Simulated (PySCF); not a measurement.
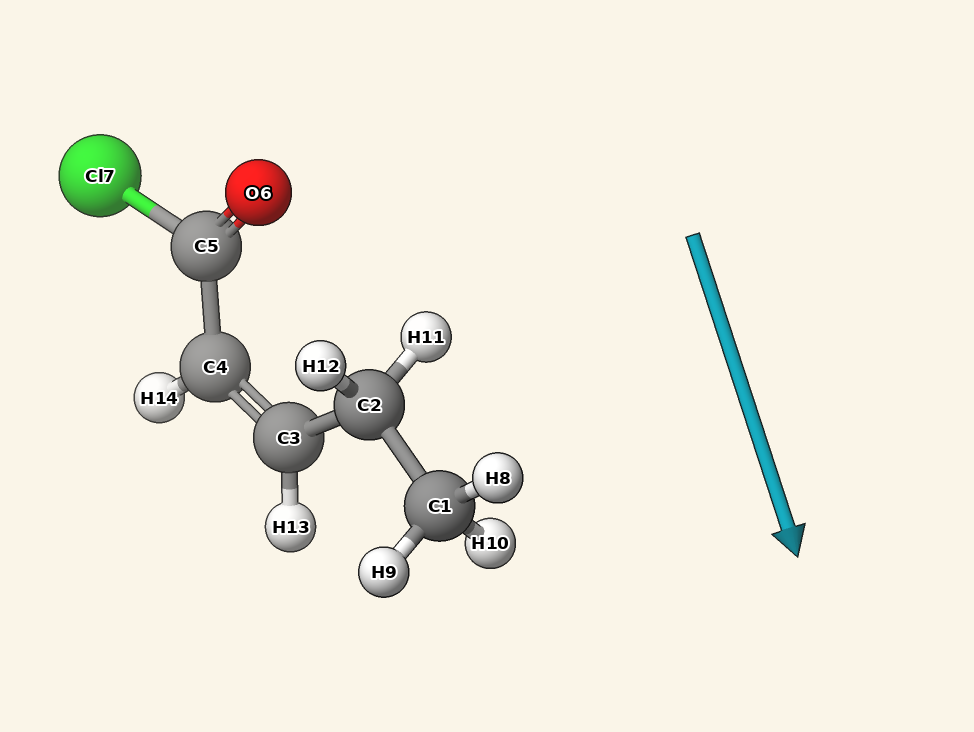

The arrow beside the molecule shows the direction of the dipole moment, from the negative to the positive end (its length means nothing). Computed geometry: GFN2-xTB optimisation. No frequency run is at hand to confirm it as a minimum. Method: B3LYP/pcJ-1, gas phase (PySCF 2.14.0).

Estimate the dipole moment.

3.63 D; it points from the side of Cl7 to the side of H9, H10 (the outermost atoms at the two ends).

Run time: the B3LYP/pcJ-1 indirect spin-spin coupling run behind this (14 atoms in its input) needed 46 s (wall time) on one thread of Arm Neoverse V1, with a peak memory of 1 GiB. The host was shared, so the time is rough.
